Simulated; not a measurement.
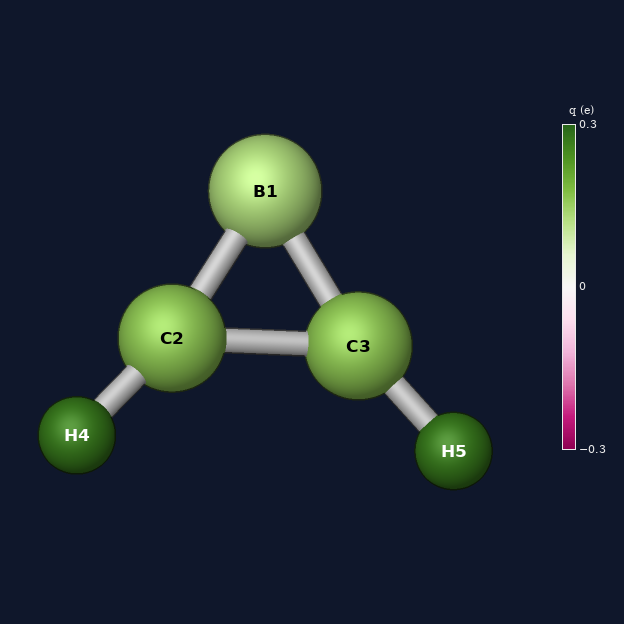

Atoms are coloured by their Mulliken charges. The species has charge +1 and is a spin singlet. Computed geometry: PBE0-D4/def2-TZVP optimisation. No frequency run is at hand to confirm it as a minimum. Properties computed with RKS PBE0-D4/def2-TZVP.

Give the Mulliken charges atom by atom.

```json
{"atom": "B1", "value (e)": "0.13"}
{"atom": "C2", "value (e)": "0.16"}
{"atom": "C3", "value (e)": "0.16"}
{"atom": "H4", "value (e)": "0.27"}
{"atom": "H5", "value (e)": "0.27"}
```

Mulliken values depend strongly on the basis set and can even reverse the polarity of a bond.

Time and hardware: the PBE0-D4/def2-TZVP relaxation behind this (5 atoms in its input) took 7 s on 2 threads of Arm Neoverse V2. The host was shared, so the time is rough. The program was a development build.
